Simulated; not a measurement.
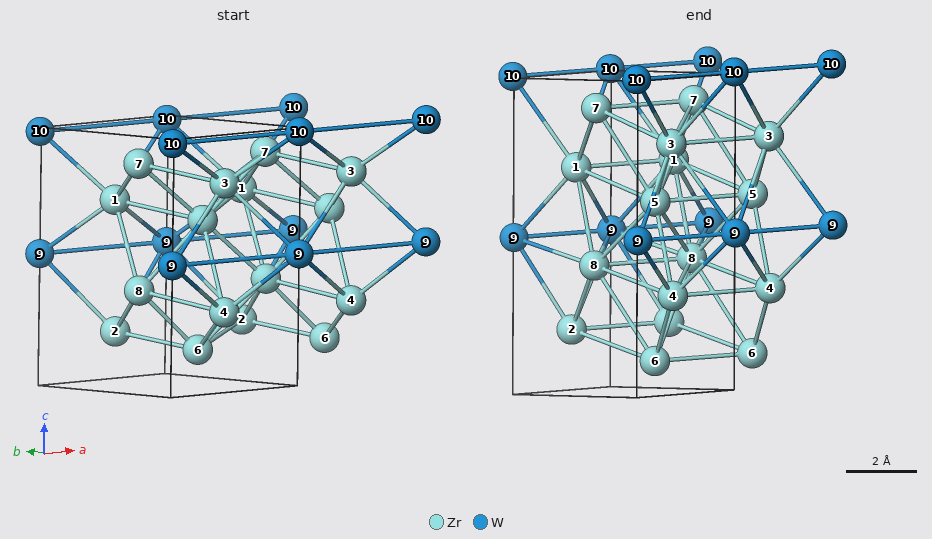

The structure of solid Zr$_{4}$W (a generated structure, set up in P1) (coarse preliminary run) before (left) and after (right) a relaxation, at one scale.

A ball-and-stick model of the cell of the calculation, repeated 2 × 1 × 1 with one cell outlined, seen from a free direction.

The calculation used DFT PBE, scalar-relativistic, plane waves, PAW. (plane-wave cutoff 420 eV; k-point mesh 6 × 6 × 4; occupations gaussian; smearing width 0.2 eV; no spin polarisation; cell and atoms relaxed; force threshold 0.025 eV/Å; at most 60 steps)

**What changed between the two?**

The run was cut off at its time limit before the relaxation converged, so the last structure is only a point on the way. After 7 geometry steps the energy has fallen by 574 meV per atom. The largest force component goes from 1 to 0.43 eV/Å. Pressure: 5.11 GPa at the start and −0.75 GPa at the end. The atom that moves furthest relative to the cell is Zr6 (0.88 Å along [−1 −3 −1]). By element the largest moves are Zr 0.88 Å, W 0.19 Å. The drawn cell changes as follows: a 3.789 → 2.895 Å (−23.6 %), b 7.757 → 8.119 Å (+4.7 %), c 7.936 → 9.728 Å (+22.6 %), α 105.3° → 107.6°, β 89.2° → 90.1°, γ 105.0° → 102.9°; the volume changes by −2.4 %. Among the contacts that change: Zr6–W10 3.994 → 3.006 Å, Zr1–Zr1 3.789 → 2.895 Å, W10–W10 3.789 → 2.895 Å, Zr8–W9 3.900 → 3.006 Å. New bonds form, among them: Zr6–W10 (3.99 → 3.01 Å), Zr6–W10 (4.07 → 3.19 Å), Zr8–W9 (3.90 → 3.01 Å), Zr8–W9 (4.03 → 3.24 Å). The space group stays P1 (No. 1). Cost: 9.5 min on 1 thread of AMD EPYC 9R14 (Zen 4), on a shared host, peak memory 1.1 GiB.
